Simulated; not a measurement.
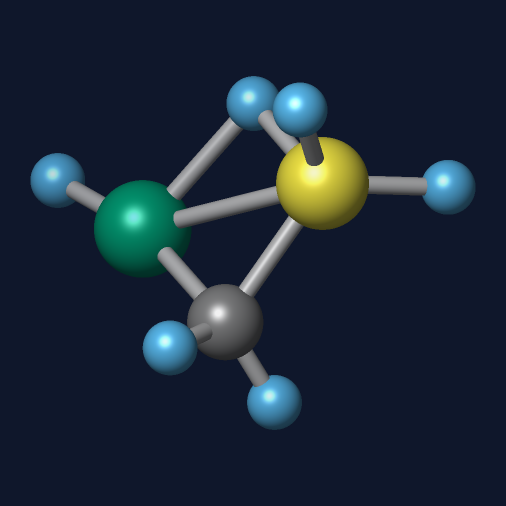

Rendered structure (ball-and-stick style). Colours: carbon grey, aluminium teal, silicon yellow, hydrogen blue.

Charge +1, singlet. The geometry was computed by an optimisation with PBE0-D4/def2-TZVP. No frequency run is at hand to confirm it as a minimum.

Which formula does it have?

CH6AlSi(+), 9 atoms: 1 carbon, 6 hydrogen, 1 aluminium and 1 silicon.

How many sets of symmetry-equivalent atoms are there?

7: 1 C, 1 Al, 1 Si, 2 H, 1 H, 1 H, 2 H.

Give the symmetry (Schoenflies symbol).

Cs.

Count the bonded pairs by element.

3 Si–H, 2 C–H, 2 Al–H, 1 C–Al, 1 Al–Si, 1 C–Si. Sticks follow a distance rule.

Time and hardware: the PBE0-D4/def2-TZVP run behind this (9 atoms in its input) needed 20 s of wall time on 2 threads of Arm Neoverse V2. The host was shared, so the time is rough. The program was a development build.
